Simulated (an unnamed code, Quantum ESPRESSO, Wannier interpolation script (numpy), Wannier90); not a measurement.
# honeycomb sheet of GaAs: topological class of the filled bands

Do the filled bands of honeycomb sheet of GaAs carry a topological index?

Main program and level: unnamed code; PBE, plane waves, spinors with spin–orbit coupling.

**1. The starting structure**

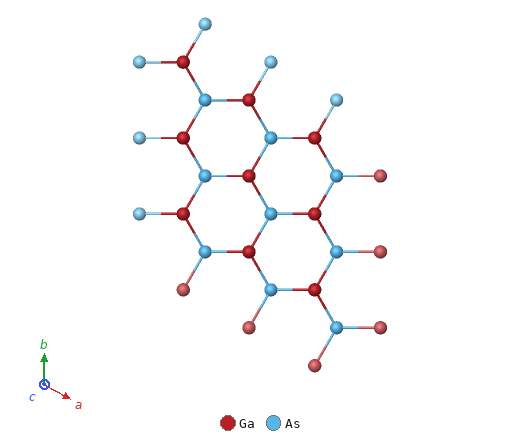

The starting structure, seen from above (gallium red, arsenic blue). 3×3×1 cells are drawn. Some periodic images of atoms are drawn too.

The cell holds 2 atoms: 1 Ga and 1 As. Its edges and angles: a = 4.043 Å, b = 4.043 Å, c = 13.600 Å, α = 90.0°, β = 90.0°, γ = 120.0°. own sheet built from covalent radii, 13 A of vacuum; start for a relaxation. Vacuum lies along c.

 

**2. Coarse relaxation**

The built sheet is only a guess, so atoms and in-plane cell are relaxed first, cheaply: no spin–orbit coupling and a coarse mesh. The height of the cell is held.

The input, input.yaml:

```yaml
crystal:
  lattice:
    - [4.042808, 0.0, 0.0]
    - [-2.021404, 3.501175, 0.0]
    - [0.0, 0.0, 13.6]
  atoms:
    - { symbol: Ga, position: [0.33333333, 0.66666667, 0.52205882] }
    - { symbol: As, position: [0.66666667, 0.33333333, 0.47794118] }
kpoints:
  mp_grid: { grid: [5, 5, 1] }
scf:
  occupations: { method: fermi_dirac, width: 0.05 }
  max_iter: 100
hamiltonian:
  xc: pbe
relax:
  adjacent_minimum: "off"
  f_tol: 0.05
  max_steps: 40
  cell: { fix: [c, alpha, beta] }
```

Run with:

```
> dft run input.yaml --threads 4 --pin off --max-ram 10240MiB --backend cpu --events-out ev --progress --plain --runs-dir out
```

Numbers of over 12 decimals in the logs are rounded to 6 here.

Log:

```text
Engine: dft, aarch64-unknown-linux-gnu
Pseudopotentials: kind: paw
Pseudopotential: Ga, paw, valence charge 13, recommended cutoff 420 eV (normal), Ga.paw
Pseudopotential: As, paw, valence charge 15, recommended cutoff 420 eV (normal), As.paw
Functional definition: PBE
  parameter kappa = 0.804
  parameter beta = 0.066725
  exchange = pbe_x(kappa = kappa, mu = beta*pi^2/3)
[...]
--- Relaxed structure (1 steps of the walk, 1 accepted, 1 SCFs on fresh bases) ---
  F+E_penalty+E_count = -8639.01535457 eV   max|allowed force component| = 3.809e-2 eV/Å   (the final SCF, on the basis selected at the relaxed cell)
  cell:  # Å, volume = 192.5023 Å³
    - [4.042808, 0.0, 0.0]
    - [-2.021404, 3.501175, 0.0]
    - [0.0, 0.0, 13.6]
  atoms:
    - { symbol: Ga, position: [0.333333, 0.666667, 0.52205882] }
    - { symbol: As, position: [0.666667, 0.333333, 0.47794118] }
[key lines of the parts left out:]
SCF converged after 6 iterations
Free energy (F): -8639.015355 eV
Fermi energy:    -1.592993 eV
P = ⅓ Tr σ = -0.0186 GPa (-0.186 kbar)
```

Wall time 1.1 s (4 threads of Arm Neoverse V2, shared host); peak memory 0.42 GiB; 3.7 s of CPU time.

Little changed from the start: no atom moved by 0.005 Å and no cell edge by 0.1 %.

**3. Relaxation**

A finer mesh and a tighter force limit carry the relaxation on; a new start also renews the basis for the changed cell.

The input, input.yaml:

```yaml
crystal:
  lattice:
    - [4.0428083287, 0.0, 0.0]
    - [-2.0214041644, 3.5011747153, 0.0]
    - [0.0, 0.0, 13.6]
  atoms:
    - { symbol: Ga, position: [0.3333333333, 0.6666666667, 0.52205882] }
    - { symbol: As, position: [0.6666666667, 0.3333333333, 0.47794118] }
kpoints:
  mp_grid: { grid: [7, 7, 1] }
scf:
  occupations: { method: fermi_dirac, width: 0.05 }
  max_iter: 100
hamiltonian:
  xc: pbe
relax:
  adjacent_minimum: "off"
  f_tol: 0.01
  max_steps: 60
  cell: { fix: [c, alpha, beta] }
```

Log:

```text
[...]
Crystal: 2 atoms, lattice volume = 192.502 Å³
Basis set: ecut = 420 eV, 3765 PW (Γ), exchange–correlation on 60×60×192 points (8 copies of the dense FFT grid, shifted against one another)
Bands: 18, of which v1, the nominal top of the filled ones, is band 14 counted from 1 (13 counted from 0)
Symmetry: 6 space group operations
[...]
k-points: 8 of 49 (time reversal used)
[...]
0.000000      -0.002910      -0.000000
        0.000000      -0.000000      -0.002538
  P = ⅓ Tr σ = -0.0028 GPa (-0.028 kbar)
--- Relaxed structure (3 steps of the walk, 3 accepted, 1 SCFs on fresh bases) ---
[...]
cell:  # Å, volume = 192.5198 Å³
    - [4.042993, 2.886884729530997e-11, 0]
    - [-2.021496, 3.501335, 0]
    - [0, 0, 13.6]
  atoms:
    - { symbol: Ga, position: [0.333333, 0.666667, 0.521441] }
    - { symbol: As, position: [0.666667, 0.333333, 0.478559] }
[key lines of the parts left out:]
SCF converged after 5 iterations
Free energy (F): -8639.048351 eV
Fermi energy:    -1.628815 eV
```

It took 2.2 s on 4 threads; peak memory 0.44 GiB.

Step by step:

```csv
step,energy less that of the first step (eV),largest force component (eV/Å),pressure (GPa),volume (Å³)
1,0.0000,0.0468,-0.03,192.50
2,-0.0003,0.0121,-0.02,192.67
3,-0.0004,0.0006,0.00,192.52
4*,-0.0004,0.0006,0.00,192.52
```

Relaxation steps marked * repeat the geometry before them on a plane-wave basis chosen anew for their cell, so energy and pressure can jump there.

Forces are held to the 6 operations that the run works with; a distortion that breaks them can't arise in this run.

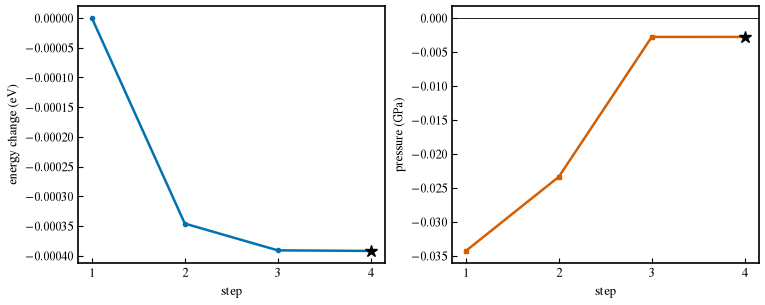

Energy and pressure along the relaxation. Stars mark steps on a basis chosen anew.

```csv
cell as run,before,after,change
a (Å),4.043,4.043,+0.0 %
b (Å),4.043,4.043,+0.0 %
```

Final coordinates:

```
Ga As
1.0
     4.04299    0.00000    0.00000
    -2.02150    3.50133    0.00000
     0.00000    0.00000   13.60000
Ga As
1 1
Direct
  0.33333 0.66667 0.52144
  0.66667 0.33333 0.47856
```

**4. SCF on spinors, the unnamed code**

Spin–orbit coupling can change the order of the bands, so the run uses two-component states.

The input, input.yaml:

```yaml
crystal:
  lattice:
    - [4.0429929248, 0.0, 0.0]
    - [-2.0214964624, 3.5013345802, 0.0]
    - [0.0, 0.0, 13.6]
  atoms:
    - { symbol: Ga, position: [0.3333333333, 0.6666666667, 0.5214411794] }
    - { symbol: As, position: [0.6666666667, 0.3333333333, 0.4785588206] }
kpoints:
  mp_grid: { grid: [6, 6, 1] }
  band_path:
    path:
      - [0.0, 0.0, 0.0]
      - [0.5, 0.0, 0.0]
      - [0.3333333333, 0.3333333333, 0.0]
      - [0.0, 0.0, 0.0]
    npoints: 15
scf:
  occupations: { method: fermi_dirac, width: 0.05 }
  n_extra_bands: 10
  max_iter: 120
hamiltonian:
  xc: pbe
magnetization:
  noncollinear: true
  spin_orbit: true
output:
  write_bands: true
  eigenvalues: true
checkpoint:
  write: ck
```

Log:

```text
[...]
non-collinear run that drives no moment, with spin-orbit: no starting moment large enough to seed its density (crystal.atoms[].spin), no starting occupations that ask for one, no magnetisation constraint and no magnetic field, so the semilocal B_xc is pinned to zero
Crystal: 2 atoms, lattice volume = 192.520 Å³
Basis set: ecut = 420 eV, 3765 PW (Γ)
[...]
k-point 0: bands = [... 24 lower, -2.3961, -2.3961, -2.1790, -2.1790, -1.0438, -1.0438, 1.2692, 1.2692, ... 6 higher]
  k-point 1: bands = [... 24 lower, -3.7016, -3.6151, -2.7399, -2.7325, 0.2906, 0.3789, 1.4559, 1.4797, ... 6 higher]
  k-point 2: bands = [... 24 lower, -3.4371, -3.4180, -3.2266, -3.2106, 0.0652, 0.1114, 1.0383, 1.0394, ... 6 higher]
  k-point 6: bands = [... 24 lower, -5.3239, -5.2593, -2.1782, -2.1641, -0.3603, -0.3267, 3.2838, 3.2932, ... 6 higher]
[key lines of the parts left out:]
SCF converged after 8 iterations
Magnetization: |M| = 0.0000 μB,  M = (+0.0000, +0.0000, +0.0000) μB
Free energy (F): -8639.248706 eV
Fermi energy:    -1.580967 eV
```

Wall time 12 s (4 threads); peak memory 0.88 GiB; 47 s of CPU time.

This step gave:

- Fermi energy: -1.581 eV
- gap, the smaller of mesh and path: 1.12 eV

The run, held to time reversal, converged; its Fermi energy lies at -1.58 eV on this program's zero.

**5. Topological invariants**

The run restarts from the converged density, follows the filled states over planes of the zone, and reads parities where the symmetry of the state allows it.

input.yaml, the sections that differ from step 4:

```yaml
kpoints:
  mp_grid: { grid: [6, 6, 1] }
checkpoint:
  read: ck
output:
  topological_invariants: true
# crystal, scf, hamiltonian, magnetization: as in step 4
```

Log:

```text
[...]
Crystal: 2 atoms, lattice volume = 192.520 Å³
Basis set: ecut = 420 eV, 3765 PW (Γ)
Bands: 38, of which v1, the nominal top of the filled ones, is band 28 counted from 1 (27 counted from 0)
Symmetry: 6 space group operations + 6 with time reversal
[...]
k-points: 7 of 36 (time reversal used)
[...]
--- Topological invariants of the lowest 28 bands, as many as the electrons (of this functional, at the state reached) ---
  two sampled axes: the sheet's index is ν = 0
  bands 28 and 29 are separated throughout the plane, as estimated from the states at the SCF's k-points
  smallest direct gap kept (no minimum is searched for): 1.1353 eV, known to 3.9e-4 eV, at k = (0.0000, 0.0000, 0.0000) in reciprocal vectors
  plane       ν
  k3 = 0      0
[key lines of the parts left out:]
Converged-ψ floor refinement (derivative, response, wavefunction or occupation consumer): ⟨swp⟩=6.0  Hψ=1975  notcnv=0
SCF converged after 3 iterations
Magnetization: |M| = 0.0000 μB,  M = (+0.0000, +0.0000, +0.0000) μB
Free energy (F): -8639.248706 eV
Fermi energy:    -1.580773 eV
```

The job ended after 11 s (4 threads; peak memory 0.88 GiB; 42 s of CPU time).

Planes of the zone:

```csv
normal,place,result
b3,centre,ν = 0
```

The Z₂ index is 0: no edge states are protected by time reversal.

**6. Summary of results**

* direct gap between filled and empty bands: open
* Z₂ index of the sheet: 0

The Z₂ index is 0: no edge states are protected by time reversal.

[Logs and program files are shortened in this print: banners, set-up blocks, solver, clock and traceback lines can be left out without a mark of their own.]

[Logs are printed without paths, hosts, clocks, repeated set-up lines and the standing remarks that a program may print on its own settings, such as how far it seeks lower states.]

[Hosts, paths, dates, database ids (printed as entryN), source tags and the programs' standing remarks are cut or masked in the printed files.]

[Where a cell is said to come from a database of computed structures, the database is the Materials Project.]

[Lattice constants of own cells that a recipe calls measured were typed without a cited source.]

[This study's Quantum ESPRESSO runs used version 7.5.]
